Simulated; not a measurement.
**Molecular dynamics, with input and output: BNH4ClOF (part 1 of 3)**

- system: BNH4ClOF
- method: RKS PBE-D4/def2-SVP

It belongs to a series of runs on one base structure; here: dynamics from the highest image of the converged band. Figures and captions count atoms from 1; the log counts them from 0 in places.

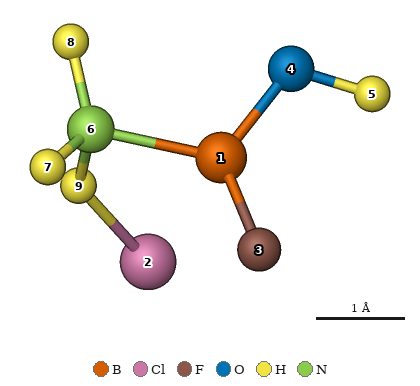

The structure as given in the input (ball-and-stick view, seen at a tilt; atoms are numbered from 1 in the order of the input). Bond lengths as drawn: B–F 1.34 Å, B–N 1.52 Å, B–O 1.36 Å, Cl–H 1.62 Å, H–N 1.03 to 1.25 Å and H–O 0.97 Å.

**Key numbers**

- outcome: finished
- mean temperature over the second half: 468 K
- trajectory: 200 steps, 100 fs
- ensemble: nve
- temperature in the input: 300.0 K
- time step: 0.5 fs
- potential energy (last step): −19500.4502 eV
- mean-field energy (last step): −19500.3129 eV
- largest force (length of the vector) (last step): 2.423 eV/Å
- hardware: 2 threads of Intel Xeon (Granite Rapids), 12 GiB of memory available, shared host
- wall time: 2.7 min (CPU time 5.2 min)
- peak memory: 0.15 GiB

**Notes**

So short a trajectory is not equilibrated.

**Input**
```yaml
crystal:
  periodic: [false, false, false]
  atoms:
    - { symbol: B, position_ang: [-0.074475, 0.378853, 0.00135] }
    - { symbol: Cl, position_ang: [-0.296698, -0.292335, 2.440441] }
    - { symbol: F, position_ang: [1.035015, -0.299543, -0.33319] }
    - { symbol: O, position_ang: [-1.293488, 0.175221, -0.56222] }
    - { symbol: H, position_ang: [-1.391668, -0.732638, -0.901258] }
    - { symbol: "N", position_ang: [0.129294, 1.73547, 0.664802] }
    - { symbol: H, position_ang: [1.069786, 2.13452, 0.559404] }
    - { symbol: H, position_ang: [-0.599407, 2.428786, 0.455356] }
    - { symbol: H, position_ang: [-0.031159, 1.152768, 1.758214] }
basis:
  gaussian: { orbitals: def2-SVP }
hamiltonian:
  xc: pbe
  dispersion: d4
md:
  timestep: 0.5
  n_steps: 200
  ensemble: nve
  temperature: 300.0
  initial_velocities: maxwell_boltzmann
  seed: 4943
```

Launched with:
```bash
dft run input.yaml --threads 2 --pin off --max-ram 3072MiB --backend cpu --events-out ev --progress --plain --runs-dir out
```

**What the program printed**
```
Engine: dft, x86_64-unknown-linux-gnu
Functional definition: PBE
  parameter kappa = 0.804
  parameter beta = 0.06672455060314922
  exchange = pbe_x(kappa = kappa, mu = beta*pi^2/3)
  correlation = pbe_c(beta = beta)
1044 factors; their error is unknown
mean field evaluation 1: about -19491.4758 eV, gradient 7.0e1 eV
mean field evaluation 2: about -19470.9700 eV, gradient 1.2e2 eV
mean field evaluation 4: about -19500.1853 eV, gradient 6.0e0 eV
mean field evaluation 8: about -19500.2475 eV, gradient 1.6e-1 eV
mean field evaluation 16: about -19500.1994 eV, gradient 2.1e-4 eV
mean field -19500.19939806 eV, -716.6191101687 hartree, gradient 1.5e-5 eV, S^2 0.000000; 0 other end points of the search recorded, 0 dependent functions left out
the calculation of the forces begins
reference -19500.19942699 eV, -716.6191112321 hartree; 25, 25 occupied and 69, 69 virtual orbitals, 1044 factors
md step     0: t =     0.00 fs  T =   300.0 K  F+E_penalty+E_count = -19500.36524316 eV  E_kin = 0.271446 eV  conserved = -19500.09379716 eV  (28 SCF iters)
these checks for a lower state are left out or cut short: starts, cluster_reference, orbital_swaps, neighbouring_geometries, increment
1044 factors; their error is unknown
mean field -19500.19069620 eV, -716.6187903814 hartree, gradient 9.3e-6 eV, S^2 0.000000; 0 other end points of the search recorded, 0 dependent functions left out
the calculation of the forces begins
reference -19500.19072518 eV, -716.6187914463 hartree; 25, 25 occupied and 69, 69 virtual orbitals, 1044 factors
md step     1: t =     0.50 fs  T =   290.6 K  F+E_penalty+E_count = -19500.35653921 eV  E_kin = 0.262981 eV  conserved = -19500.09355858 eV  (32 SCF iters, 3 dispersion substeps)
[... from here on the SCF iterations and repeated set-up lines of each step are left out, up to the last step ...]
md step     2: t =     1.00 fs  T =   266.2 K  F+E_penalty+E_count = -19500.33392540 eV  E_kin = 0.240851 eV  conserved = -19500.09307395 eV  (32 SCF iters, 3 dispersion substeps)
md step     3: t =     1.50 fs  T =   234.6 K  F+E_penalty+E_count = -19500.30484235 eV  E_kin = 0.212288 eV  conserved = -19500.09255429 eV  (32 SCF iters, 3 dispersion substeps)
md step     4: t =     2.00 fs  T =   204.8 K  F+E_penalty+E_count = -19500.27743743 eV  E_kin = 0.185274 eV  conserved = -19500.09216300 eV  (32 SCF iters, 3 dispersion substeps)
md step     5: t =     2.50 fs  T =   183.4 K  F+E_penalty+E_count = -19500.25791534 eV  E_kin = 0.165921 eV  conserved = -19500.09199466 eV  (31 SCF iters, 3 dispersion substeps)
md step     6: t =     3.00 fs  T =   173.4 K  F+E_penalty+E_count = -19500.24895684 eV  E_kin = 0.156877 eV  conserved = -19500.09208020 eV  (32 SCF iters, 3 dispersion substeps)
md step     7: t =     3.50 fs  T =   173.3 K  F+E_penalty+E_count = -19500.24919879 eV  E_kin = 0.156808 eV  conserved = -19500.09239071 eV  (31 SCF iters, 3 dispersion substeps)
md step     8: t =     4.00 fs  T =   177.8 K  F+E_penalty+E_count = -19500.25373639 eV  E_kin = 0.160904 eV  conserved = -19500.09283192 eV  (31 SCF iters, 3 dispersion substeps)
md step     9: t =     4.50 fs  T =   179.6 K  F+E_penalty+E_count = -19500.25570684 eV  E_kin = 0.162466 eV  conserved = -19500.09324061 eV  (32 SCF iters, 3 dispersion substeps)
md step    10: t =     5.00 fs  T =   171.9 K  F+E_penalty+E_count = -19500.24893237 eV  E_kin = 0.155520 eV  conserved = -19500.09341189 eV  (31 SCF iters, 3 dispersion substeps)
md step    11: t =     5.50 fs  T =   152.4 K  F+E_penalty+E_count = -19500.23108618 eV  E_kin = 0.137895 eV  conserved = -19500.09319138 eV  (31 SCF iters, 3 dispersion substeps)
md step    12: t =     6.00 fs  T =   125.2 K  F+E_penalty+E_count = -19500.20591841 eV  E_kin = 0.113306 eV  conserved = -19500.09261237 eV  (31 SCF iters, 3 dispersion substeps)
md step    13: t =     6.50 fs  T =   100.1 K  F+E_penalty+E_count = -19500.18253587 eV  E_kin = 0.090573 eV  conserved = -19500.09196301 eV  (32 SCF iters, 3 dispersion substeps)
md step    14: t =     7.00 fs  T =    87.6 K  F+E_penalty+E_count = -19500.17092138 eV  E_kin = 0.079278 eV  conserved = -19500.09164338 eV  (32 SCF iters, 3 dispersion substeps)
md step    15: t =     7.50 fs  T =    92.9 K  F+E_penalty+E_count = -19500.17595006 eV  E_kin = 0.084088 eV  conserved = -19500.09186206 eV  (31 SCF iters, 3 dispersion substeps)
md step    16: t =     8.00 fs  T =   112.5 K  F+E_penalty+E_count = -19500.19429155 eV  E_kin = 0.101824 eV  conserved = -19500.09246718 eV  (32 SCF iters, 3 dispersion substeps)
md step    17: t =     8.50 fs  T =   136.5 K  F+E_penalty+E_count = -19500.21661648 eV  E_kin = 0.123526 eV  conserved = -19500.09309071 eV  (28 SCF iters, 3 dispersion substeps)
md step    18: t =     9.00 fs  T =   154.4 K  F+E_penalty+E_count = -19500.23309060 eV  E_kin = 0.139661 eV  conserved = -19500.09342944 eV  (32 SCF iters, 3 dispersion substeps)
md step    19: t =     9.50 fs  T =   159.9 K  F+E_penalty+E_count = -19500.23807853 eV  E_kin = 0.144683 eV  conserved = -19500.09339599 eV  (32 SCF iters, 3 dispersion substeps)
md step    20: t =    10.00 fs  T =   153.2 K  F+E_penalty+E_count = -19500.23169054 eV  E_kin = 0.138606 eV  conserved = -19500.09308443 eV  (32 SCF iters, 3 dispersion substeps)
md step    21: t =    10.50 fs  T =   139.1 K  F+E_penalty+E_count = -19500.21849128 eV  E_kin = 0.125827 eV  conserved = -19500.09266422 eV  (31 SCF iters, 3 dispersion substeps)
md step    22: t =    11.00 fs  T =   124.5 K  F+E_penalty+E_count = -19500.20491332 eV  E_kin = 0.112618 eV  conserved = -19500.09229514 eV  (32 SCF iters, 3 dispersion substeps)
md step    23: t =    11.50 fs  T =   115.6 K  F+E_penalty+E_count = -19500.19670581 eV  E_kin = 0.104616 eV  conserved = -19500.09209030 eV  (31 SCF iters, 3 dispersion substeps)
md step    24: t =    12.00 fs  T =   116.0 K  F+E_penalty+E_count = -19500.19707727 eV  E_kin = 0.104969 eV  conserved = -19500.09210799 eV  (30 SCF iters, 3 dispersion substeps)
md step    25: t =    12.50 fs  T =   125.3 K  F+E_penalty+E_count = -19500.20573777 eV  E_kin = 0.113390 eV  conserved = -19500.09234824 eV  (31 SCF iters, 3 dispersion substeps)
md step    26: t =    13.00 fs  T =   139.5 K  F+E_penalty+E_count = -19500.21892625 eV  E_kin = 0.126182 eV  conserved = -19500.09274385 eV  (30 SCF iters, 3 dispersion substeps)
md step    27: t =    13.50 fs  T =   151.9 K  F+E_penalty+E_count = -19500.23055048 eV  E_kin = 0.137398 eV  conserved = -19500.09315201 eV  (32 SCF iters, 3 dispersion substeps)
md step    28: t =    14.00 fs  T =   156.0 K  F+E_penalty+E_count = -19500.23449493 eV  E_kin = 0.141119 eV  conserved = -19500.09337610 eV  (32 SCF iters, 3 dispersion substeps)
md step    29: t =    14.50 fs  T =   148.5 K  F+E_penalty+E_count = -19500.22766059 eV  E_kin = 0.134410 eV  conserved = -19500.09325024 eV  (32 SCF iters, 3 dispersion substeps)
md step    30: t =    15.00 fs  T =   132.2 K  F+E_penalty+E_count = -19500.21237142 eV  E_kin = 0.119595 eV  conserved = -19500.09277604 eV  (31 SCF iters, 3 dispersion substeps)
md step    31: t =    15.50 fs  T =   114.9 K  F+E_penalty+E_count = -19500.19614741 eV  E_kin = 0.103950 eV  conserved = -19500.09219776 eV  (31 SCF iters, 3 dispersion substeps)
md step    32: t =    16.00 fs  T =   106.1 K  F+E_penalty+E_count = -19500.18791242 eV  E_kin = 0.096039 eV  conserved = -19500.09187325 eV  (32 SCF iters, 3 dispersion substeps)
md step    33: t =    16.50 fs  T =   111.2 K  F+E_penalty+E_count = -19500.19265570 eV  E_kin = 0.100660 eV  conserved = -19500.09199536 eV  (32 SCF iters, 3 dispersion substeps)
md step    34: t =    17.00 fs  T =   128.3 K  F+E_penalty+E_count = -19500.20855725 eV  E_kin = 0.116111 eV  conserved = -19500.09244669 eV  (31 SCF iters, 3 dispersion substeps)
md step    35: t =    17.50 fs  T =   150.0 K  F+E_penalty+E_count = -19500.22866762 eV  E_kin = 0.135735 eV  conserved = -19500.09293301 eV  (28 SCF iters, 3 dispersion substeps)
md step    36: t =    18.00 fs  T =   168.1 K  F+E_penalty+E_count = -19500.24530507 eV  E_kin = 0.152092 eV  conserved = -19500.09321285 eV  (32 SCF iters, 3 dispersion substeps)
md step    37: t =    18.50 fs  T =   177.5 K  F+E_penalty+E_count = -19500.25382501 eV  E_kin = 0.160617 eV  conserved = -19500.09320837 eV  (31 SCF iters, 3 dispersion substeps)
md step    38: t =    19.00 fs  T =   177.9 K  F+E_penalty+E_count = -19500.25398067 eV  E_kin = 0.161001 eV  conserved = -19500.09297989 eV  (31 SCF iters, 3 dispersion substeps)
md step    39: t =    19.50 fs  T =   172.9 K  F+E_penalty+E_count = -19500.24910187 eV  E_kin = 0.156447 eV  conserved = -19500.09265514 eV  (31 SCF iters, 3 dispersion substeps)
md step    40: t =    20.00 fs  T =   167.7 K  F+E_penalty+E_count = -19500.24414029 eV  E_kin = 0.151773 eV  conserved = -19500.09236712 eV  (30 SCF iters, 3 dispersion substeps)
md step    41: t =    20.50 fs  T =   167.2 K  F+E_penalty+E_count = -19500.24354998 eV  E_kin = 0.151330 eV  conserved = -19500.09222011 eV  (31 SCF iters, 3 dispersion substeps)
md step    42: t =    21.00 fs  T =   173.9 K  F+E_penalty+E_count = -19500.24960349 eV  E_kin = 0.157332 eV  conserved = -19500.09227143 eV  (31 SCF iters, 3 dispersion substeps)
md step    43: t =    21.50 fs  T =   186.7 K  F+E_penalty+E_count = -19500.26147749 eV  E_kin = 0.168959 eV  conserved = -19500.09251845 eV  (30 SCF iters, 3 dispersion substeps)
md step    44: t =    22.00 fs  T =   201.6 K  F+E_penalty+E_count = -19500.27533762 eV  E_kin = 0.182453 eV  conserved = -19500.09288506 eV  (30 SCF iters, 3 dispersion substeps)
md step    45: t =    22.50 fs  T =   212.6 K  F+E_penalty+E_count = -19500.28561103 eV  E_kin = 0.192392 eV  conserved = -19500.09321871 eV  (31 SCF iters, 3 dispersion substeps)
md step    46: t =    23.00 fs  T =   214.5 K  F+E_penalty+E_count = -19500.28739969 eV  E_kin = 0.194065 eV  conserved = -19500.09333423 eV  (30 SCF iters, 3 dispersion substeps)
md step    47: t =    23.50 fs  T =   205.7 K  F+E_penalty+E_count = -19500.27927516 eV  E_kin = 0.186151 eV  conserved = -19500.09312460 eV  (30 SCF iters, 3 dispersion substeps)
md step    48: t =    24.00 fs  T =   190.2 K  F+E_penalty+E_count = -19500.26474167 eV  E_kin = 0.172054 eV  conserved = -19500.09268783 eV  (30 SCF iters, 3 dispersion substeps)
md step    49: t =    24.50 fs  T =   174.9 K  F+E_penalty+E_count = -19500.25060325 eV  E_kin = 0.158289 eV  conserved = -19500.09231456 eV  (31 SCF iters, 3 dispersion substeps)
md step    50: t =    25.00 fs  T =   166.2 K  F+E_penalty+E_count = -19500.24259958 eV  E_kin = 0.150340 eV  conserved = -19500.09225942 eV  (30 SCF iters, 3 dispersion substeps)
md step    51: t =    25.50 fs  T =   164.9 K  F+E_penalty+E_count = -19500.24167078 eV  E_kin = 0.149166 eV  conserved = -19500.09250489 eV  (29 SCF iters, 3 dispersion substeps)
md step    52: t =    26.00 fs  T =   167.3 K  F+E_penalty+E_count = -19500.24414962 eV  E_kin = 0.151340 eV  conserved = -19500.09280977 eV  (31 SCF iters, 3 dispersion substeps)
md step    53: t =    26.50 fs  T =   168.3 K  F+E_penalty+E_count = -19500.24524322 eV  E_kin = 0.152281 eV  conserved = -19500.09296252 eV  (31 SCF iters, 3 dispersion substeps)
md step    54: t =    27.00 fs  T =   165.1 K  F+E_penalty+E_count = -19500.24227653 eV  E_kin = 0.149356 eV  conserved = -19500.09292049 eV  (28 SCF iters, 3 dispersion substeps)
md step    55: t =    27.50 fs  T =   157.8 K  F+E_penalty+E_count = -19500.23555412 eV  E_kin = 0.142800 eV  conserved = -19500.09275417 eV  (30 SCF iters, 3 dispersion substeps)
md step    56: t =    28.00 fs  T =   149.1 K  F+E_penalty+E_count = -19500.22743691 eV  E_kin = 0.134889 eV  conserved = -19500.09254811 eV  (30 SCF iters, 3 dispersion substeps)
md step    57: t =    28.50 fs  T =   142.2 K  F+E_penalty+E_count = -19500.22103595 eV  E_kin = 0.128670 eV  conserved = -19500.09236590 eV  (30 SCF iters, 3 dispersion substeps)
md step    58: t =    29.00 fs  T =   140.2 K  F+E_penalty+E_count = -19500.21915133 eV  E_kin = 0.126895 eV  conserved = -19500.09225621 eV  (30 SCF iters, 3 dispersion substeps)
md step    59: t =    29.50 fs  T =   145.0 K  F+E_penalty+E_count = -19500.22344770 eV  E_kin = 0.131190 eV  conserved = -19500.09225773 eV  (29 SCF iters, 3 dispersion substeps)
md step    60: t =    30.00 fs  T =   156.3 K  F+E_penalty+E_count = -19500.23383282 eV  E_kin = 0.141445 eV  conserved = -19500.09238804 eV  (30 SCF iters, 3 dispersion substeps)
md step    61: t =    30.50 fs  T =   172.0 K  F+E_penalty+E_count = -19500.24822410 eV  E_kin = 0.155603 eV  conserved = -19500.09262143 eV  (30 SCF iters, 3 dispersion substeps)
md step    62: t =    31.00 fs  T =   188.0 K  F+E_penalty+E_count = -19500.26301488 eV  E_kin = 0.170141 eV  conserved = -19500.09287342 eV  (31 SCF iters, 3 dispersion substeps)
md step    63: t =    31.50 fs  T =   200.5 K  F+E_penalty+E_count = -19500.27443919 eV  E_kin = 0.181427 eV  conserved = -19500.09301246 eV  (31 SCF iters, 3 dispersion substeps)
md step    64: t =    32.00 fs  T =   207.4 K  F+E_penalty+E_count = -19500.28058769 eV  E_kin = 0.187663 eV  conserved = -19500.09292424 eV  (32 SCF iters, 3 dispersion substeps)
md step    65: t =    32.50 fs  T =   210.5 K  F+E_penalty+E_count = -19500.28304242 eV  E_kin = 0.190422 eV  conserved = -19500.09262073 eV  (30 SCF iters, 3 dispersion substeps)
md step    66: t =    33.00 fs  T =   214.7 K  F+E_penalty+E_count = -19500.28654065 eV  E_kin = 0.194241 eV  conserved = -19500.09229964 eV  (31 SCF iters, 3 dispersion substeps)
md step    67: t =    33.50 fs  T =   225.1 K  F+E_penalty+E_count = -19500.29594073 eV  E_kin = 0.203711 eV  conserved = -19500.09223009 eV  (30 SCF iters, 3 dispersion substeps)
md step    68: t =    34.00 fs  T =   242.9 K  F+E_penalty+E_count = -19500.31229342 eV  E_kin = 0.219791 eV  conserved = -19500.09250292 eV  (30 SCF iters, 3 dispersion substeps)
md step    69: t =    34.50 fs  T =   263.7 K  F+E_penalty+E_count = -19500.33155414 eV  E_kin = 0.238632 eV  conserved = -19500.09292173 eV  (29 SCF iters, 3 dispersion substeps)
md step    70: t =    35.00 fs  T =   281.0 K  F+E_penalty+E_count = -19500.34742955 eV  E_kin = 0.254244 eV  conserved = -19500.09318527 eV  (30 SCF iters, 3 dispersion substeps)
md step    71: t =    35.50 fs  T =   290.3 K  F+E_penalty+E_count = -19500.35579739 eV  E_kin = 0.262648 eV  conserved = -19500.09314947 eV  (30 SCF iters, 3 dispersion substeps)
md step    72: t =    36.00 fs  T =   291.8 K  F+E_penalty+E_count = -19500.35695030 eV  E_kin = 0.264054 eV  conserved = -19500.09289623 eV  (30 SCF iters, 3 dispersion substeps)
md step    73: t =    36.50 fs  T =   289.5 K  F+E_penalty+E_count = -19500.35454115 eV  E_kin = 0.261935 eV  conserved = -19500.09260610 eV  (28 SCF iters, 3 dispersion substeps)
md step    74: t =    37.00 fs  T =   287.9 K  F+E_penalty+E_count = -19500.35294937 eV  E_kin = 0.260537 eV  conserved = -19500.09241191 eV  (30 SCF iters, 3 dispersion substeps)
md step    75: t =    37.50 fs  T =   290.5 K  F+E_penalty+E_count = -19500.35521639 eV  E_kin = 0.262866 eV  conserved = -19500.09235031 eV  (30 SCF iters, 3 dispersion substeps)
md step    76: t =    38.00 fs  T =   298.4 K  F+E_penalty+E_count = -19500.36236068 eV  E_kin = 0.269961 eV  conserved = -19500.09239952 eV  (30 SCF iters, 3 dispersion substeps)
md step    77: t =    38.50 fs  T =   310.7 K  F+E_penalty+E_count = -19500.37361934 eV  E_kin = 0.281090 eV  conserved = -19500.09252944 eV  (30 SCF iters, 3 dispersion substeps)
md step    78: t =    39.00 fs  T =   325.1 K  F+E_penalty+E_count = -19500.38691216 eV  E_kin = 0.294196 eV  conserved = -19500.09271623 eV  (30 SCF iters, 3 dispersion substeps)
md step    79: t =    39.50 fs  T =   338.6 K  F+E_penalty+E_count = -19500.39929034 eV  E_kin = 0.306367 eV  conserved = -19500.09292295 eV  (30 SCF iters, 3 dispersion substeps)
md step    80: t =    40.00 fs  T =   347.6 K  F+E_penalty+E_count = -19500.40761642 eV  E_kin = 0.314541 eV  conserved = -19500.09307509 eV  (30 SCF iters, 3 dispersion substeps)
md step    81: t =    40.50 fs  T =   350.0 K  F+E_penalty+E_count = -19500.40978772 eV  E_kin = 0.316723 eV  conserved = -19500.09306500 eV  (30 SCF iters, 3 dispersion substeps)
md step    82: t =    41.00 fs  T =   346.5 K  F+E_penalty+E_count = -19500.40635143 eV  E_kin = 0.313535 eV  conserved = -19500.09281639 eV  (29 SCF iters, 3 dispersion substeps)
md step    83: t =    41.50 fs  T =   341.6 K  F+E_penalty+E_count = -19500.40150531 eV  E_kin = 0.309116 eV  conserved = -19500.09238955 eV  (30 SCF iters, 3 dispersion substeps)
md step    84: t =    42.00 fs  T =   342.6 K  F+E_penalty+E_count = -19500.40197441 eV  E_kin = 0.309948 eV  conserved = -19500.09202649 eV  (30 SCF iters, 3 dispersion substeps)
md step    85: t =    42.50 fs  T =   355.1 K  F+E_penalty+E_count = -19500.41328276 eV  E_kin = 0.321271 eV  conserved = -19500.09201143 eV  (31 SCF iters, 3 dispersion substeps)
md step    86: t =    43.00 fs  T =   379.3 K  F+E_penalty+E_count = -19500.43558057 eV  E_kin = 0.343168 eV  conserved = -19500.09241252 eV  (30 SCF iters, 3 dispersion substeps)
md step    87: t =    43.50 fs  T =   408.6 K  F+E_penalty+E_count = -19500.46271256 eV  E_kin = 0.369728 eV  conserved = -19500.09298455 eV  (31 SCF iters, 3 dispersion substeps)
md step    88: t =    44.00 fs  T =   433.8 K  F+E_penalty+E_count = -19500.48584958 eV  E_kin = 0.392480 eV  conserved = -19500.09336965 eV  (31 SCF iters, 3 dispersion substeps)
md step    89: t =    44.50 fs  T =   448.1 K  F+E_penalty+E_count = -19500.49882514 eV  E_kin = 0.405449 eV  conserved = -19500.09337608 eV  (31 SCF iters, 3 dispersion substeps)
md step    90: t =    45.00 fs  T =   451.0 K  F+E_penalty+E_count = -19500.50113935 eV  E_kin = 0.408071 eV  conserved = -19500.09306864 eV  (31 SCF iters, 3 dispersion substeps)
md step    91: t =    45.50 fs  T =   447.1 K  F+E_penalty+E_count = -19500.49716246 eV  E_kin = 0.404503 eV  conserved = -19500.09265933 eV  (31 SCF iters, 3 dispersion substeps)
md step    92: t =    46.00 fs  T =   442.8 K  F+E_penalty+E_count = -19500.49301465 eV  E_kin = 0.400667 eV  conserved = -19500.09234796 eV  (29 SCF iters, 3 dispersion substeps)
md step    93: t =    46.50 fs  T =   443.5 K  F+E_penalty+E_count = -19500.49349281 eV  E_kin = 0.401263 eV  conserved = -19500.09222944 eV  (29 SCF iters, 3 dispersion substeps)
md step    94: t =    47.00 fs  T =   451.1 K  F+E_penalty+E_count = -19500.50049090 eV  E_kin = 0.408191 eV  conserved = -19500.09229983 eV  (29 SCF iters, 3 dispersion substeps)
md step    95: t =    47.50 fs  T =   464.7 K  F+E_penalty+E_count = -19500.51294024 eV  E_kin = 0.420431 eV  conserved = -19500.09250879 eV  (30 SCF iters, 3 dispersion substeps)
md step    96: t =    48.00 fs  T =   480.5 K  F+E_penalty+E_count = -19500.52755477 eV  E_kin = 0.434759 eV  conserved = -19500.09279610 eV  (29 SCF iters, 3 dispersion substeps)
md step    97: t =    48.50 fs  T =   493.7 K  F+E_penalty+E_count = -19500.53983994 eV  E_kin = 0.446752 eV  conserved = -19500.09308758 eV  (30 SCF iters, 3 dispersion substeps)
md step    98: t =    49.00 fs  T =   499.6 K  F+E_penalty+E_count = -19500.54536512 eV  E_kin = 0.452088 eV  conserved = -19500.09327665 eV  (29 SCF iters, 3 dispersion substeps)
```
